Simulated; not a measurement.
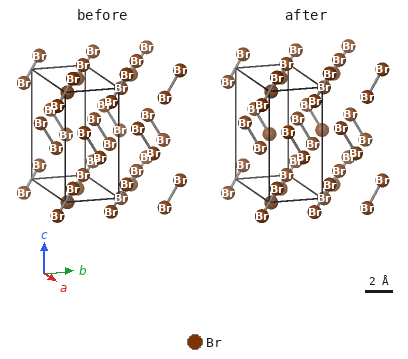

The structure of crystalline Br (built on the solid type) before (left) and after (right) a relaxation, at one scale.

The picture is a ball-and-stick view of the conventional cell (2 times the calculation's cell), repeated 1 × 2 × 1 with one cell outlined, seen slightly off an axis. Lengths and directions refer to the drawn axes.

Case: volume 37.427 Å^3/atom.

Level of theory: DFT PBE, spin-orbit coupling, plane waves, PAW. (plane-wave cutoff 600 eV; k-point mesh 6 × 6 × 4; occupations gaussian; smearing width 0.05 eV; spin-orbit; cell relaxed at fixed volume; force threshold 0.01 eV/Å; at most 40 steps)

### Describe what moved and what it gained.

Over 3 accepted moves (4 points after the start) the energy falls by 0.3 meV per atom. The largest force component goes from 0.0018 to 0.003 eV/Å. The pressure goes from 0.15 to 0.15 GPa. At 1 point the geometry stayed and the basis and grid were re-selected for the new cell (energy shift of less than 0.05 meV per atom at most each time). The largest moves relative to the cell, 0.006 Å, are those of Br atoms. The drawn cell changes at constant volume: a 8.054 → 8.105 Å (+0.6 %), b 4.314 → 4.241 Å (−1.7 %), c 8.617 → 8.709 Å (+1.1 %). The space group stays Cmce (No. 64). The run took roughly 10 core-minutes on a shared host.
